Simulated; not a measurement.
# IrRu4: one candidate of a structure search, part 3 of 3

Aim: relax a trial structure of IrRu4 and see where it ends.

DFT PBE, scalar-relativistic, plane waves, PAW.

## Step 4: Spin check on a coarse mesh

Contents of input.yaml:

```yaml
crystal:
  lattice:
    - [-3.0216215875, 3.0216215875, 1.9096039107]
    - [3.0216215875, -3.0216215875, 1.9096039107]
    - [3.0216215875, 3.0216215875, -1.9096039107]
  atoms:
    - { symbol: Ru, position: [0.0984811289, 0.6977123653, 0.7961934942], spin: 1.0 }
    - { symbol: Ru, position: [0.6977123653, 0.9015188711, 0.5992312364], spin: 1.0 }
    - { symbol: Ru, position: [0.3022876347, 0.0984811289, 0.4007687636], spin: 1.0 }
    - { symbol: Ru, position: [0.9015188711, 0.3022876347, 0.2038065058], spin: 1.0 }
    - { symbol: Ir, position: [0.5, 0.5, 0.0], spin: 1.0 }
basis:
  ecutwfc: 420
kpoints:
  mp_grid: { grid: [6, 6, 6] }
hamiltonian:
  xc: pbe
scf:
  occupations: { method: gaussian, width: 0.1 }
  lower_state_search: "off"
output:
  forces: true
  stress: true
  eigenvalues: true
  populations: true
magnetization:
  spin_polarized: true
```

Command:

```console
dft run input.yaml --threads 1 --pin off --max-ram 2560MiB --backend cpu --events-out ev --progress --plain --runs-dir out
```

Standard output, cut to the lines that bear on the results:

```text
[...]
SCF converged after 15 iterations
Magnetization: 0.0000 μB (40.5000 up, 40.5000 down)
Absolute magnetization: 0.0000 μB (∫|ρ↑−ρ↓|, with the PAW one-centre terms)
Spin contamination: 0.0000 ħ² per cell (⟨S²⟩ above its minimum at these occupations)
[...]
       -0.000000       0.009710       0.000000
        0.000000       0.000000      -0.043236
  P = ⅓ Tr σ = -0.0079 GPa (-0.079 kbar)
--- Band table (eV; the first three rows and the last of 72) ---
[...]
--- Löwdin populations: 5 sites ---
  site symbol       q [e]    m [muB]
     0     Ru     15.9518     0.0000
     1     Ru     15.9518     0.0000
     2     Ru     15.9518     0.0000
     3     Ru     15.9518     0.0000
     4     Ir     16.6365    -0.0000
  spilling = 0.006870 (of n_electrons = 81.000000)
```

Wall time 26 s (1 thread of Arm Neoverse V2, shared host); peak memory 0.45 GiB.

By site:

| atom | Löwdin electrons |
| --- | --- |
| Ru1 | 15.95 |
| Ru2 | 15.95 |
| Ru3 | 15.95 |
| Ru4 | 15.95 |
| Ir5 | 16.64 |

The Löwdin counts miss 0.56 of the 81 electrons, which the atomic orbitals do not span, so they are no charges.

The same cell is solved with trial moments on Ir and Ru. The largest site moment that stays is 0.00 μB and the cell's total 0.00 μB. The workflow keeps spin only above 0.25 μB on a site, so the next run goes without spin.

## Step 5: Relaxation on the finer mesh

The end of the coarse run is made exact in the group found at a tolerance of 0.06 Å and reduced to its primitive cell.

Contents of input.yaml:

```yaml
crystal:
  lattice:
    - [-3.0216215875, 3.0216215875, 1.9096039107]
    - [3.0216215875, -3.0216215875, 1.9096039107]
    - [3.0216215875, 3.0216215875, -1.9096039107]
  atoms:
    - { symbol: Ru, position: [0.0984811289, 0.6977123653, 0.7961934942] }
    - { symbol: Ru, position: [0.6977123653, 0.9015188711, 0.5992312364] }
    - { symbol: Ru, position: [0.3022876347, 0.0984811289, 0.4007687636] }
    - { symbol: Ru, position: [0.9015188711, 0.3022876347, 0.2038065058] }
    - { symbol: Ir, position: [0.5, 0.5, 0.0] }
basis:
  ecutwfc: 420
kpoints:
  mp_grid: { grid: [12, 12, 12] }
hamiltonian:
  xc: pbe
scf:
  occupations: { method: gaussian, width: 0.1 }
output:
  forces: true
  stress: true
  eigenvalues: true
  write_density: true
  write_potential: true
  elf: true
  volumetric_format: npy
relax:
  adjacent_minimum: "off"
  f_tol: 0.01
  max_steps: 80
  cell: { stress_tol: 0.05 }
```

Command:

```console
dft run input.yaml --threads 1 --pin off --max-ram 2560MiB --backend cpu --events-out ev --progress --plain --runs-dir out
```

Standard output:

```text
Warning: RAYON_NUM_THREADS=1 ignored (pool sized by the plan → 1); use --threads N
[... 9 set-up lines as earlier in the session ...]
Crystal: 5 atoms, lattice volume = 69.740 Å³
Basis set: ecut = 420 eV, 1359 PW (Γ), exchange–correlation on 64×64×64 points (8 copies of the dense FFT grid, shifted against one another)
Bands: 49, of which v1, the nominal top of the filled ones, is band 41 counted from 1 (40 counted from 0)
[... 2 set-up lines as earlier in the session ...]
k-points: 242 of 1728
[... 8 set-up lines as earlier in the session ...]
SCF iter   1: F=—  HF=-35449.869808 eV  |F-HF|=—  |Δ(HF+E_count)|=         —  Δρ=6.24e-3  dr2=2.26e-2  ethr=1.77e-3  ⟨swp⟩=5.2  Hψ=35598  notcnv=0
preconditioner: auto → Kerker (q_TF=auto, 2.797 Å⁻¹)  [metal: Δε(μ)=0.003 eV  Ē_g=5.276 eV  σ=0.100 eV  W_gap=0.01  n_scr=16 (ndim 8)  ℏωp=28.5 eV  f_vac=0.000  D(μ)=5.48/eV (n_scr^D=62)]
SCF iter   2: F=—  HF=-35449.873769 eV  |F-HF|=—  |Δ(HF+E_count)|=   3.96e-3  Δρ=3.49e-3  dr2=7.45e-3  ethr=2.79e-5  ⟨swp⟩=2.2  Hψ=21949  notcnv=0
SCF iter   3: F=—  HF=-35449.874101 eV  |F-HF|=—  |Δ(HF+E_count)|=   3.32e-4  Δρ=3.41e-4  dr2=8.88e-5  ethr=9.20e-6  ⟨swp⟩=1.9  Hψ=14196  notcnv=0
SCF iter   4: F=—  HF=-35449.874068 eV  |F-HF|=—  |Δ(HF+E_count)|=   3.29e-5  Δρ=1.21e-4  dr2=2.02e-5  ethr=1.10e-7  ⟨swp⟩=2.1  Hψ=20101  notcnv=0
SCF iter   5: F=—  HF=-35449.874065 eV  |F-HF|=—  |Δ(HF+E_count)|=   2.96e-6  Δρ=3.33e-5  dr2=4.04e-7  ethr=2.49e-8  ⟨swp⟩=2.1  Hψ=15630  notcnv=0
SCF iter   6: F=-35449.874065 eV  HF=-35449.874065 eV  |F-HF|=1.90e-9  |Δ(HF+E_count)|=   7.53e-8  Δρ=6.22e-6  dr2=1.45e-8  ethr=1.23e-10  ⟨swp⟩=11.0  Hψ=76999  notcnv=0
SCF 1 converged in 6 iterations: F = -35449.874065 eV  dr2 = 1.45e-8
relax step   1: F+E_penalty+E_count = -35449.87406496 eV  Δ(F+E_penalty+E_count) = +0.000e0 eV  max|allowed force component| = 1.761e-2 eV/Å  Δτ_max = 0.0000 Å  P = -0.028 GPa  Ω = 69.740 Å³  (6 SCF iters, dr2 threshold 1.00e-7 eV, accepted)
Crystal: 5 atoms, lattice volume = 69.721 Å³
[... 2 set-up lines as earlier in the session ...]
iter 1 solved again at ethr=3.01e-8 eV; its pass at ethr=3.10e-3 eV (dr2=2.44e-5 eV) is discarded
SCF iter   1: F=—  HF=-35449.874129 eV  |F-HF|=—  |Δ(HF+E_count)|=         —  Δρ=1.93e-4  dr2=1.46e-5  ethr=3.01e-8  ⟨swp⟩=3.0  Hψ=46564  notcnv=0
preconditioner: auto → Kerker (q_TF=auto, 2.797 Å⁻¹)  [metal: Δε(μ)=0.001 eV  Ē_g=5.283 eV  σ=0.100 eV  W_gap=0.00  n_scr=16 (ndim 8)  ℏωp=28.5 eV  f_vac=0.000  D(μ)=5.48/eV (n_scr^D=62)]
SCF iter   2: F=—  HF=-35449.874130 eV  |F-HF|=—  |Δ(HF+E_count)|=   6.06e-7  Δρ=1.11e-4  dr2=5.99e-6  ethr=1.80e-8  ⟨swp⟩=1.0  Hψ=11858  notcnv=0
SCF iter   3: F=—  HF=-35449.874129 eV  |F-HF|=—  |Δ(HF+E_count)|=   6.52e-7  Δρ=1.37e-5  dr2=2.58e-7  ethr=7.40e-9  ⟨swp⟩=2.3  Hψ=16777  notcnv=0
iter 4 did not close the SCF: its close was put off for the readings that it lacked (scf_convergence_deferred on its scf_iter line)
SCF iter   4: F=-35449.874129 eV  HF=-35449.874129 eV  |F-HF|=4.13e-9  |Δ(HF+E_count)|=   5.78e-8  Δρ=3.95e-6  dr2=8.29e-9  ethr=3.19e-10  ⟨swp⟩=2.0  Hψ=16761  notcnv=0
iter 5 did not close the SCF: its close was put off for the readings that it lacked (scf_convergence_deferred on its scf_iter line)
SCF iter   5: F=-35449.874129 eV  HF=-35449.874129 eV  |F-HF|=3.57e-10  |Δ(HF+E_count)|=   1.19e-9  Δρ=8.15e-7  dr2=5.95e-10  ethr=1.02e-11  ⟨swp⟩=2.0  Hψ=17939  notcnv=0
SCF iter   6: F=-35449.874129 eV  HF=-35449.874129 eV  |F-HF|=7.28e-12  |Δ(HF+E_count)|=  1.16e-10  Δρ=2.34e-7  dr2=3.00e-11  ethr=1.00e-12  ⟨swp⟩=4.5  Hψ=62037  notcnv=0
SCF 2 converged in 6 iterations: F = -35449.874129 eV  dr2 = 3.00e-11
relax step   2: F+E_penalty+E_count = -35449.87412917 eV  Δ(F+E_penalty+E_count) = -6.421e-5 eV  max|allowed force component| = 6.337e-3 eV/Å  Δτ_max = 0.0012 Å  P = +0.054 GPa  Ω = 69.721 Å³  energy of the carried Pulay correction = +8.622e-6 eV  (6 SCF iters, accepted)
Crystal: 5 atoms, lattice volume = 69.733 Å³
iter 1 solved again at ethr=2.65e-9 eV; its pass at ethr=3.10e-3 eV (dr2=2.15e-6 eV) is discarded
SCF iter   1: F=—  HF=-35449.874144 eV  |F-HF|=—  |Δ(HF+E_count)|=         —  Δρ=5.58e-5  dr2=9.13e-7  ethr=2.65e-9  ⟨swp⟩=3.0  Hψ=48418  notcnv=0
preconditioner: auto → Kerker (q_TF=auto, 2.797 Å⁻¹)  [metal: Δε(μ)=0.002 eV  Ē_g=5.282 eV  σ=0.100 eV  W_gap=0.01  n_scr=16 (ndim 8)  ℏωp=28.5 eV  f_vac=0.000  D(μ)=5.48/eV (n_scr^D=62)]
SCF iter   2: F=—  HF=-35449.874143 eV  |F-HF|=—  |Δ(HF+E_count)|=   6.16e-7  Δρ=3.09e-5  dr2=3.02e-7  ethr=1.13e-9  ⟨swp⟩=1.0  Hψ=11858  notcnv=0
iter 3 did not close the SCF: its close was put off for the readings that it lacked (scf_convergence_deferred on its scf_iter line)
SCF iter   3: F=-35449.874143 eV  HF=-35449.874143 eV  |F-HF|=8.27e-9  |Δ(HF+E_count)|=   1.46e-8  Δρ=4.15e-6  dr2=1.46e-8  ethr=3.72e-10  ⟨swp⟩=2.1  Hψ=17392  notcnv=0
iter 4 did not close the SCF: its close was put off for the readings that it lacked (scf_convergence_deferred on its scf_iter line)
SCF iter   4: F=-35449.874143 eV  HF=-35449.874143 eV  |F-HF|=4.22e-10  |Δ(HF+E_count)|=   2.54e-9  Δρ=8.68e-7  dr2=6.34e-10  ethr=1.81e-11  ⟨swp⟩=2.0  Hψ=16615  notcnv=0
iter 5 did not close the SCF: its close was put off for the readings that it lacked (scf_convergence_deferred on its scf_iter line)
SCF iter   5: F=-35449.874143 eV  HF=-35449.874143 eV  |F-HF|=1.46e-11  |Δ(HF+E_count)|=  1.02e-10  Δρ=2.00e-7  dr2=2.45e-11  ethr=1.00e-12  ⟨swp⟩=2.3  Hψ=18611  notcnv=0
SCF iter   6: F=-35449.874143 eV  HF=-35449.874143 eV  |F-HF|=1.46e-11  |Δ(HF+E_count)|=  1.46e-11  Δρ=5.57e-8  dr2=2.27e-12  ethr=1.00e-12  ⟨swp⟩=4.1  Hψ=50721  notcnv=0
SCF 3 converged in 6 iterations: F = -35449.874143 eV  dr2 = 2.27e-12
relax step   3: F+E_penalty+E_count = -35449.87414295 eV  Δ(F+E_penalty+E_count) = -1.378e-5 eV  max|allowed force component| = 2.551e-3 eV/Å  Δτ_max = 0.0003 Å  P = -0.002 GPa  Ω = 69.733 Å³  energy of the carried Pulay correction = +3.133e-6 eV  (6 SCF iters, accepted)
[... 1 set-up line as earlier in the session ...]
iter 1 solved again at ethr=4.53e-8 eV; its pass at ethr=3.10e-3 eV (dr2=3.67e-5 eV) is discarded
SCF iter   1: F=—  HF=-35449.874141 eV  |F-HF|=—  |Δ(HF+E_count)|=         —  Δρ=1.59e-6  dr2=4.23e-10  ethr=4.53e-8  ⟨swp⟩=3.0  Hψ=69984  notcnv=0
eigensolver tolerance schedule: the retry pair's looser diagonalisation over-reported the residual by 86741.45 of it (diagonalisation noise at an unbounded share of the residual, at the tolerance the schedule requests for it); recorded, not acted on — ethr = c·dr2/N_el stays at c = 1.0e-1
SCF iter   2: F=—  HF=-35449.874143 eV  |F-HF|=—  |Δ(HF+E_count)|=   1.89e-6  Δρ=7.08e-7  dr2=8.25e-11  ethr=1.00e-12  ⟨swp⟩=3.5  Hψ=31757  notcnv=0
iter 3 did not close the SCF: its close was put off for the readings that it lacked (scf_convergence_deferred on its scf_iter line)
SCF iter   3: F=-35449.874143 eV  HF=-35449.874143 eV  |F-HF|=1.46e-11  |Δ(HF+E_count)|=  7.28e-12  Δρ=3.23e-7  dr2=1.68e-11  ethr=1.00e-12  ⟨swp⟩=1.0  Hψ=11858  notcnv=0
iter 4 did not close the SCF: its close was put off for the readings that it lacked (scf_convergence_deferred on its scf_iter line)
SCF iter   4: F=-35449.874143 eV  HF=-35449.874143 eV  |F-HF|=0.00e0  |Δ(HF+E_count)|=  7.28e-12  Δρ=5.52e-8  dr2=8.82e-13  ethr=1.00e-12  ⟨swp⟩=1.0  Hψ=11858  notcnv=0
iter 5 did not close the SCF: its close was put off for the readings that it lacked (scf_convergence_deferred on its scf_iter line)
SCF iter   5: F=-35449.874143 eV  HF=-35449.874143 eV  |F-HF|=1.46e-11  |Δ(HF+E_count)|=  1.46e-11  Δρ=9.49e-9  dr2=4.72e-14  ethr=1.00e-12  ⟨swp⟩=1.0  Hψ=11858  notcnv=0
iter 6 did not close the SCF: its close was put off for the readings that it lacked (scf_convergence_deferred on its scf_iter line)
SCF iter   6: F=-35449.874143 eV  HF=-35449.874143 eV  |F-HF|=7.28e-12  |Δ(HF+E_count)|=  7.28e-12  Δρ=2.66e-9  dr2=4.05e-15  ethr=1.00e-12  ⟨swp⟩=1.0  Hψ=11858  notcnv=0
SCF iter   7: F=-35449.874143 eV  HF=-35449.874143 eV  |F-HF|=7.28e-12  |Δ(HF+E_count)|=  7.28e-12  Δρ=9.14e-10  dr2=4.80e-16  ethr=1.00e-12  ⟨swp⟩=2.0  Hψ=34068  notcnv=0
SCF 4 converged in 7 iterations: F = -35449.874143 eV  dr2 = 4.80e-16
relax step   4: F+E_penalty+E_count = -35449.87414265 eV  Δ(F+E_penalty+E_count) = +3.028e-7 eV  max|allowed force component| = 2.551e-3 eV/Å  Δτ_max = 0.0000 Å  P = -0.002 GPa  Ω = 69.733 Å³  stress off target by 2.20e-2 GPa  SCF on the basis re-selected at this cell (its energy is not comparable with the rows above)  (7 SCF iters)
basis re-selected at this cell: Δ(F+E_penalty+E_count) = +3.028e-7 eV, ΔP = -0.000 GPa vs the last step (what re-selecting the basis moved, of the pressure what is left beyond the Pulay correction that the steps carried, after the strain that the cell walked since its last selection, with what the two solves' SCF thresholds leave and, on support functions, any second-order correction that the steps lacked; it is no measure of the basis error at this ecutwfc). This SCF's stress stands 2.20e-2 GPa from its target on what of the cell is left free (relax.cell.stress_tol is 5.00e-2 GPa) and its largest allowed force component is 2.55e-3 eV/Å (relax.f_tol is 1.00e-2 eV/Å): within both
SCF converged after 7 iterations
Free energy (F): -35449.874143 eV
Harris-Foulkes:  -35449.874143 eV  (|F-HF|=7.28e-12)
Internal energy: -35449.846748 eV  (E = F + TS)
E sigma→0 (E₀):  -35449.860445 eV
Entropy (-TS):   -0.027395 eV (-5.479 meV/atom)
Fermi energy:    23.358358 eV
--- Per-component energies (eV) ---
  E_band       = -333.985390
  E_kinetic    = 2676.620447
  E_local      = -6191.340865  (includes V_loc(G=0)·N_el)
  E_nonlocal   = 1445.107184
  E_hartree    = 2054.946270
  E_xc         = -1029.482745
  E_vxc        = -1256.111665  (∫ρ·V_xc dr)
  E_paw        = -23066.097357  (= ΣΔE_a)
  E_vpaw       = -1118.152361  (= ΣTr[D̂ρ^β])
  E_aug_tail   = -0.000667  (compensation charges beyond the density's cutoff)
  E_ewald      = -11339.599014
  E_smearing   = -0.027395  (= −TS)
  E_closure    = -0.000000  (closes the sum)
  Σ components = -35449.874143   (vs F -35449.874143, Δ=0.00e0)
--- Forces (eV/Å), atoms counted from 1 ---
  atom   1  Ru     0.00255110     0.00204683     0.00000000
  atom   2  Ru    -0.00204683     0.00255110     0.00000000
  atom   3  Ru     0.00204683    -0.00255110     0.00000000
  atom   4  Ru    -0.00255110    -0.00204683     0.00000000
  atom   5  Ir     0.00000000    -0.00000000    -0.00000000
  max |Σ_I F_I| component: 1.21e-17 eV/Å
--- Stress (GPa, compression-positive) ---
        0.007359       0.000000       0.000000
       -0.000000       0.007359       0.000000
        0.000000       0.000000      -0.022025
  P = ⅓ Tr σ = -0.0024 GPa (-0.024 kbar)
--- Band table (eV; the first three rows and the last of 242) ---
  k-point 0: bands = ["-69.1072", "-49.6487", "-49.4850", "-49.4850", "-49.4823", "-25.9865", "-25.9865", "-25.9715", "-19.8698", "-19.8446", "-19.6529", "-19.6418", "-19.6418", "-19.6149", "-19.6149", "-19.4217", "-19.3971", "-19.2018", "-19.1807", "-19.1807", "14.8365", "18.2920", "18.3651", "18.6438", "18.6438", "18.8288", "18.8288", "19.1121", "19.1750", "19.7628", "20.1527", "20.3648", "20.3648", "20.6538", "20.6538", "20.7023", "22.8044", "22.9314", "23.1177", "23.1177", "23.1191", "23.1576", "24.6420", "24.6420", "24.6470", "24.7473", "29.2427", "29.8094", "29.8094"]
  k-point 1: bands = ["-69.1072", "-49.6467", "-49.4918", "-49.4847", "-49.4779", "-25.9866", "-25.9860", "-25.9716", "-19.8728", "-19.8375", "-19.6845", "-19.6466", "-19.6347", "-19.6146", "-19.5804", "-19.4212", "-19.3929", "-19.2046", "-19.1922", "-19.1807", "14.9133", "18.0526", "18.3039", "18.4912", "18.6746", "18.8016", "18.8055", "19.2375", "19.5086", "19.5111", "19.9858", "20.3224", "20.6036", "20.6911", "20.6917", "21.0219", "22.6546", "22.8274", "23.0256", "23.0812", "23.1815", "23.4464", "24.1975", "24.4496", "24.8824", "25.0668", "28.4413", "29.5210", "29.8621"]
  k-point 2: bands = ["-69.1072", "-49.6406", "-49.5022", "-49.4837", "-49.4747", "-25.9870", "-25.9848", "-25.9718", "-19.8846", "-19.8115", "-19.7246", "-19.6582", "-19.6170", "-19.6139", "-19.5316", "-19.4202", "-19.3827", "-19.2254", "-19.2129", "-19.1809", "15.1380", "17.6700", "18.0920", "18.2634", "18.6866", "18.7236", "18.7827", "19.3687", "19.4501", "19.9094", "19.9862", "20.2260", "20.4629", "20.8024", "20.8201", "21.8830", "22.4921", "22.7206", "22.8777", "23.0798", "23.1574", "23.6992", "23.8555", "24.2510", "25.0697", "25.3349", "27.3367", "29.1341", "29.9237"]
  k-point 241: bands = ["-69.1072", "-49.5486", "-49.5351", "-49.5351", "-49.4840", "-25.9818", "-25.9818", "-25.9740", "-19.9024", "-19.7811", "-19.7738", "-19.6061", "-19.6061", "-19.4004", "-19.4004", "-19.3929", "-19.3929", "-19.3710", "-19.3270", "-19.3152", "16.8142", "17.3052", "17.4544", "18.0595", "18.3173", "18.3173", "18.3715", "18.3715", "18.6641", "18.7742", "20.7511", "20.8241", "21.0612", "21.0612", "23.0769", "23.0769", "23.2310", "23.2348", "23.2520", "23.3668", "23.4025", "23.4025", "24.8756", "25.1425", "25.3530", "25.3530", "25.4185", "25.4283", "25.4283"]
--- Relaxed structure (3 steps of the walk, 3 accepted, 1 SCFs on fresh bases) ---
  F+E_penalty+E_count = -35449.87414265 eV   max|allowed force component| = 2.551e-3 eV/Å   (the final SCF, on the basis selected at the relaxed cell)
  cell:  # Å, volume = 69.7333 Å³
    - [-3.020750512225377, 3.020750512225377, 1.9105146010450622]
    - [3.020750512225377, -3.020750512225377, 1.9105146010450622]
    - [3.020750512225377, 3.020750512225377, -1.9105146010450622]
  atoms:
    - { symbol: Ru, position: [0.09845082576916982, 0.6979501921585722, 0.7964010179277421] }
    - { symbol: Ru, position: [0.6979501921585722, 0.9015491742308299, 0.5994993663894024] }
    - { symbol: Ru, position: [0.3020498078414277, 0.0984508257691699, 0.4005006336105977] }
    - { symbol: Ru, position: [0.9015491742308299, 0.3020498078414276, 0.2035989820722578] }
    - { symbol: Ir, position: [0.5, 0.5, 3.588146765202784e-21] }
```

Run time: 3.1 min. Hardware: 1 thread of Arm Neoverse V2, shared host; peak memory 0.78 GiB.

Relaxation path:

| step | E - E(step 1) (eV/cell) | largest force component (eV/Å) | pressure (GPa) | volume (Å³) |
| --- | --- | --- | --- | --- |
| 1 | 0.0000 | 0.0176 | -0.03 | 69.74 |
| 2 | -0.0001 | 0.0063 | 0.05 | 69.72 |
| 3 | -0.0001 | 0.0026 | 0.00 | 69.73 |
| 4 | -0.0001 | 0.0026 | 0.00 | 69.73 |

Step 1 is the start. Step 4 repeats the geometry before it on a plane-wave basis chosen anew for that cell, so its energy need not be comparable with the rows above.

Lengths and angles in the start's conventional setting:

|  | before | after | change |
| --- | --- | --- | --- |
| a (Å) | 6.043 | 6.042 | 0.0 % |
| b (Å) | 6.043 | 6.042 | 0.0 % |
| c (Å) | 3.819 | 3.821 | 0.0 % |
| volume (Å³/atom) | 13.95 | 13.95 | 0.0 % |
| shortest distance (Å) | 2.670 | 2.671 | +0.1 % |
| space group (0.01 Å) | I4/m | I4/m | same |

Forces and stress were held to the start's 8 operations: a distortion of lower symmetry was not tested.

Axes a, b and c in the maps are those of this run's conventional cell (a, b, c = 6.042, 6.042, 3.821 Å).

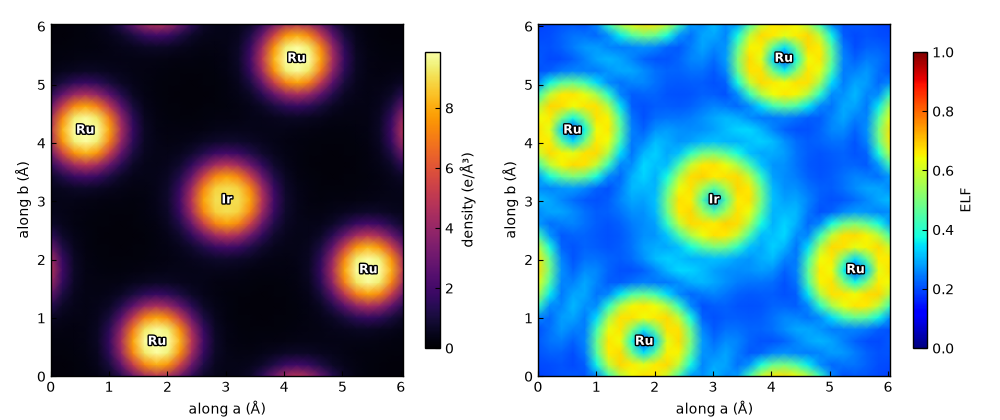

Density (left) and ELF (right) in a lattice plane of the grid's cell (edges 6.04 and 6.04 Å, at 0.000 of the third edge), which holds Ru and Ir. Only atoms in the plane are labelled. Both are smooth fields of the valence electrons: close to the nuclei they are not physical.

## Step 6: Summary of results

This closing draws on all 3 parts. Changes of volume or cell count from the first structure of part 1.

| quantity | value |
| --- | --- |
| symmetry at the end (tolerance 0.05 Å) | space group I4/m (No. 87) |
| conventional cell | a = 6.042 Å, b = 6.042 Å, c = 3.821 Å, α = 90.00°, β = 90.00°, γ = 90.00° |
| volume | 13.95 Å³/atom |
| energy over the elements | +0.04 eV/atom |
| gap on the mesh | none (metal) |

In words: The space group I4/m (No. 87) is kept, and the volume per atom grows by 3.0 % from the first guess. The formation energy of this structure is too near zero to say whether it is bound against the elements. No finished test with a distortion of lower symmetry is shown, so the end may be a saddle point. Spin-orbit coupling is left out for Ir. Other magnetic orders were not searched.
